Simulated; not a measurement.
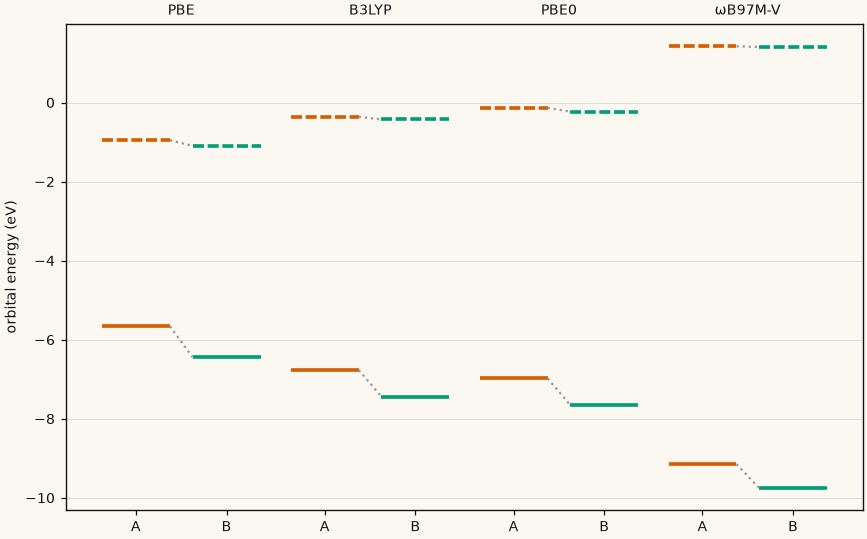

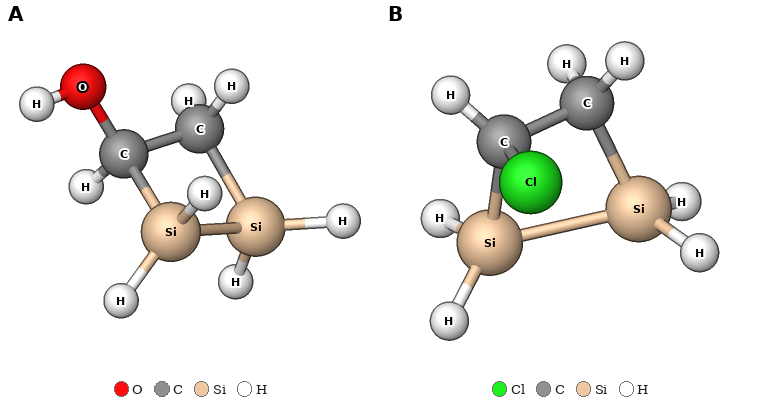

One change: A, C₂H₈OSi₂ (SMILES O[C@H]1C[SiH2][SiH2]1), becomes B, C₂H₇ClSi₂ (SMILES Cl[C@H]1C[SiH2][SiH2]1). OH on C is replaced by Cl. HOMO (solid) and LUMO (dashed) computed in def2-TZVPP at PBE0-D4/def2-TZVP geometries, both minima by their frequencies, gas phase. Empty levels above zero depend strongly on the basis.

### What does the change do to HOMO and LUMO?

PBE: the HOMO falls by 0.78 eV, the LUMO falls by 0.14 eV, and the separation goes from 4.71 to 5.35 eV. B3LYP: the HOMO falls by 0.67 eV, the LUMO falls by 0.07 eV, and the separation goes from 6.41 to 7.01 eV. PBE0: the HOMO falls by 0.67 eV, the LUMO falls by 0.09 eV, and the separation goes from 6.84 to 7.43 eV. ωB97M-V: the HOMO falls by 0.60 eV, the LUMO falls by 0.02 eV, and the separation goes from 10.57 to 11.16 eV.

### Do the functionals agree on the effect?

They agree on the direction for both levels; the HOMO shift lies between −0.78 and −0.60 eV and the LUMO shift between −0.14 and −0.02 eV, while the separations themselves differ by up to 5.9 eV between functionals.

Note: one conformer of each flexible molecule.
